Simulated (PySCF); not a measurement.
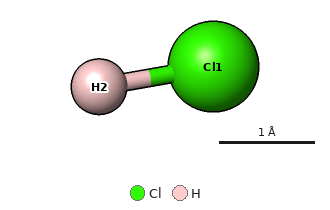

The input geometry (ball-and-stick view, seen at an oblique angle; atoms are numbered from 1 in the order of the input).

Geometry relaxation, with input and output: HCl

The run: geometry relaxation of HCl. Method and program: RKS PBE0-D4/def2-TZVP, density fitting (PySCF 2.14.0).

**Input file**
```python
import json, numpy as np
from pyscf import gto, scf, dft, mp, cc
EV, BOHR = 27.211386245988, 0.529177210903
mol = gto.M(atom="""
Cl 0.373063 1.358917 -0.714563
H -0.502835 1.958688 0.003350
""", basis="def2-tzvp", charge=0, spin=0, max_memory=7225, verbose=0)
def mean_field(mol, dm=None):
    mf = dft.RKS(mol, xc="pbe0").density_fit()
    mf.conv_tol = 1e-9; mf.grids.level = 4
    mf.kernel(dm0=dm)
    if not mf.converged: mf = mf.newton().run(mf.mo_coeff, mf.mo_occ)
    assert mf.converged
    return mf
def d4(mol):
    from pyscf.dispersion.dftd4 import DFTD4Dispersion
    real = gto.M(atom=[(mol.atom_pure_symbol(i), mol.atom_coord(i)) for i in range(2)], unit='B', charge=mol.charge, spin=None, basis='def2-svp', verbose=0)
    r = DFTD4Dispersion(real, xc="pbe0", atm=True).get_dispersion(grad=True); return r["energy"], r["gradient"]
def energy_and_gradient(mol, dm=None):
    mf = mean_field(mol, dm); e, g = d4(mol)
    return mf, (mf.e_tot + e) * EV, (mf.nuc_grad_method().kernel()[:2] + g) * EV / BOHR
out = {}
# rational-function steps on a BFGS-updated Hessian; the first Hessian (eV/A^2) comes from GFN2-xTB
H = np.load("h0.npy"); x = mol.atom_coords(unit="A").ravel(); dm = old = None; trust = 0.2; steps = []
for it in range(90):
    mol.set_geom_(x.reshape(-1, 3), unit="A"); mf, e, g = energy_and_gradient(mol, dm); g = g.ravel(); dm = mf.make_rdm1()
    print(f"relax step {it + 1}: E = {e:.6f} eV, largest force component {abs(g).max():.4f} eV/A", flush=True); steps.append([e, x.reshape(-1, 3).tolist(), (-g).reshape(-1, 3).tolist()])
    if abs(g).max() < 0.008: out['converged'] = True; break
    if old is not None:
        s, z = x - old[0], g - old[1]
        if s @ z > 1e-8: H = H + np.outer(z, z) / (s @ z) - np.outer(H @ s, H @ s) / (s @ H @ s)
        trust = max(0.03, trust / 2) if e > old[2] + 1e-4 else min(0.35, trust * 1.3)
    w, V = np.linalg.eigh(H); w = np.maximum(abs(w), 0.08); f = V.T @ g; M = np.diag(np.append(w, 0.0)); M[-1, :-1] = M[:-1, -1] = f
    dx = V @ (-f / (w - np.linalg.eigvalsh(M)[0])); big = np.linalg.norm(dx.reshape(-1, 3), axis=1).max(); dx *= min(1, trust / big)
    old = (x, g, e); x = x + dx
out.update(energy=e, forces=steps[-1][2], positions=steps[-1][1], steps=steps)
out['s2'] = mf.spin_square()[0]; out['nelec'] = mol.nelec
print(f"Total energy {out['energy']:.6f} eV, <S^2> {out['s2']:.4f}")
json.dump(out, open("out.json", "w"), default=float)
```

Launched with:
```bash
OMP_NUM_THREADS=4 python run.py
```

**Log**
```
relax step 1: E = -12535.321449 eV, largest force component 0.0585 eV/A
relax step 2: E = -12535.321540 eV, largest force component 0.0266 eV/A
relax step 3: E = -12535.321564 eV, largest force component 0.0002 eV/A
```

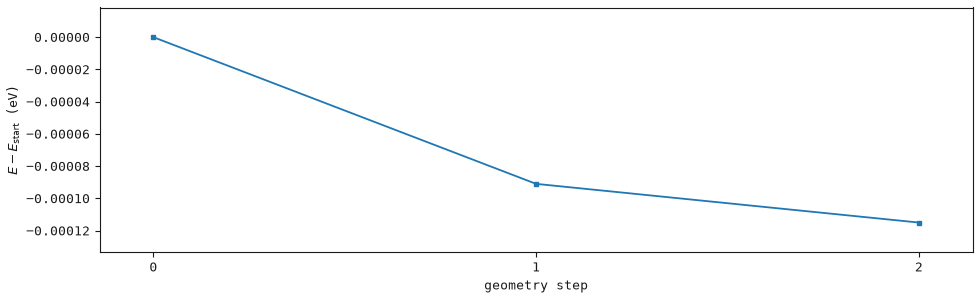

Progress of the relaxation, step by step (the first geometry is step 0 here and step 1 in the log). The energy falls by next to nothing (0.0 eV) in 2 geometry steps. The largest force component goes from 0.059 to 0.00019 eV/Å. The atoms keep their places after the best rigid fit (all moves are under 0.005 Å).

```
Total energy -12535.321564 eV, <S^2> 0.0000
```

**Trajectory as extended XYZ (Å, eV, eV/Å), 3 frames, from step=1 to step=3**
```
2
Properties=species:S:1:pos:R:3:forces:R:3 step=1 energy=-12535.32145
Cl    0.3731    1.3589   -0.7146   -0.0585   0.0401   0.0480
H    -0.5028    1.9587    0.0034    0.0585  -0.0401  -0.0480
2
Properties=species:S:1:pos:R:3:forces:R:3 step=2 energy=-12535.32154
Cl    0.3715    1.3598   -0.7135    0.0266  -0.0182  -0.0218
H    -0.5016    1.9579    0.0023   -0.0266   0.0182   0.0218
2
Properties=species:S:1:pos:R:3:forces:R:3 step=3 energy=-12535.32156
Cl    0.3718    1.3595   -0.7138   -0.0002   0.0001   0.0001
H    -0.5021    1.9582    0.0027    0.0002  -0.0001  -0.0001
```

**Summary**

| quantity | value |
| --- | --- |
| outcome | converged |
| total energy | −12535.3216 eV |
| largest force (length of the vector) at the end | under 0.001 eV/Å |
| hardware | 4 threads of INTEL XEON PLATINUM @ 2.10GHz, 23 GiB of memory available, shared host |
| wall time | 1.9 s (CPU time 5 s) |
| peak memory | 0.35 GiB |

Hardware used: 4 threads of Intel Xeon Platinum 8581C. The machine was shared with other jobs.
